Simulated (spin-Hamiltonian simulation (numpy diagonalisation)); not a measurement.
# Which parameter changed? EPR of trapped hydrogen

Both are simulated powder spectra of a trapped hydrogen atom at 9.4 GHz, from spin Hamiltonians that differ in one respect. Spectrum 1 has spin S = 1/2; g = 2.0029; A(¹H) = 1454 MHz; six neighbouring Li atoms with an isotropic coupling of 11.2 MHz and a dipolar one of 0.0270 MHz to ⁷Li.

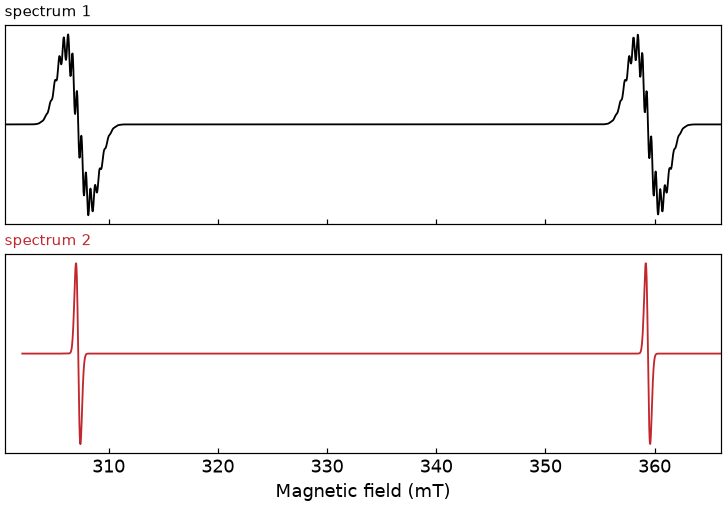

**Which parameter differs in spectrum 2?**

The neighbouring atoms with a nuclear spin changed: six Li (11.2 MHz to ⁷Li) in the first, none in the second. Spectrum 2 has no neighbouring nuclei that would split or broaden its lines.
